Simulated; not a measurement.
La2Ta

```
CELL_PARAMETERS angstrom
0.01852 12.12415 -0.05842
3.77471 -0.00181 -0.00697
-0.02046 -3.29521 -7.93412
ATOMIC_POSITIONS crystal
La 0.49883 0.50014 0.78647
La 0.99883 0.00014 0.78647
La 0.17315 0.50069 0.63502
La 0.67315 0.00069 0.63502
La 0.00121 0.99981 0.21353
La 0.50121 0.49981 0.21353
La 0.32689 0.99927 0.36498
La 0.82689 0.49927 0.36498
Ta 0.19299 0.49996 0.05480
Ta 0.69299 0.99996 0.05480
Ta 0.30706 0.00000 0.94520
Ta 0.80706 0.50000 0.94520
```

Space group C2/m (the run itself found P-1); a generated structure, not necessarily the stable one.

These are results of DFT r2SCAN, scalar-relativistic, plane waves, PAW, not measurements.

**What will maps of the valence pseudo-density and electron localisation function show?**

La–Ta (3.52 Å): ρ is about 0.18 e/Å³ halfway; the ELF is about 0.30 at the midpoint.
The ELF has a maximum of about 0.70 in the space between the atoms, on no atom or two-centre bond.
Bader's partition of the density gives La +0.32 to +0.59 and Ta −0.91 e.

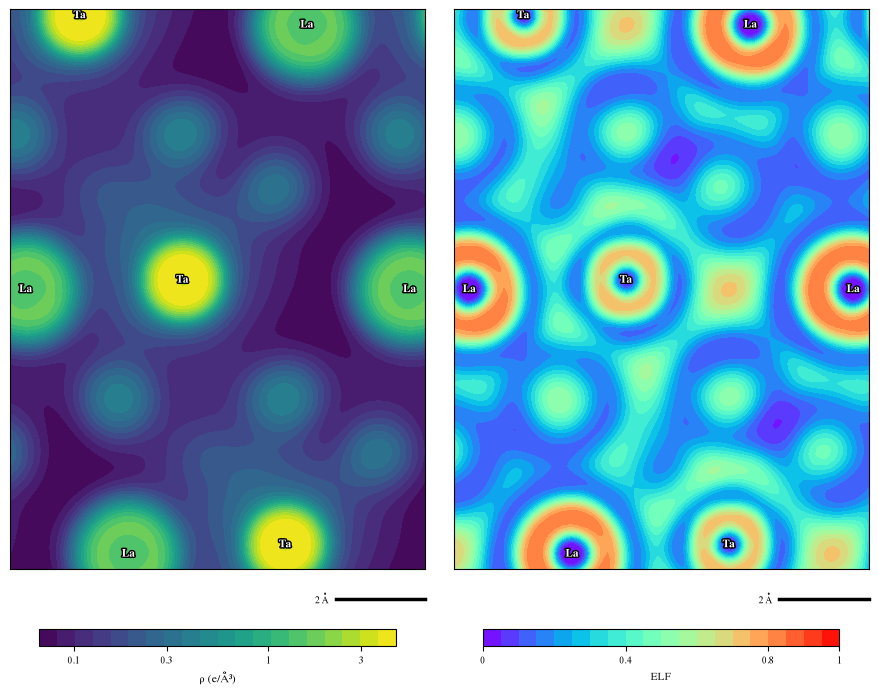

Computed valence pseudo-density and electron localisation function on the (11̄0) plane of the conventional cell, in this order. 

The density is the valence pseudo-density of a PAW calculation; it isn't the true density close to the nuclei.

Timing: the r2SCAN single point behind this (6 atoms in its input) needed 8.9 min of wall time on one thread of Arm Neoverse V1, with a peak memory of 2 GiB. Launch command: `dft run input.yaml --threads 1 --pin off --max-ram 2560MiB --backend cpu --events-out ev --progress --plain --runs-dir out`. The host was shared, and the program was a development build.
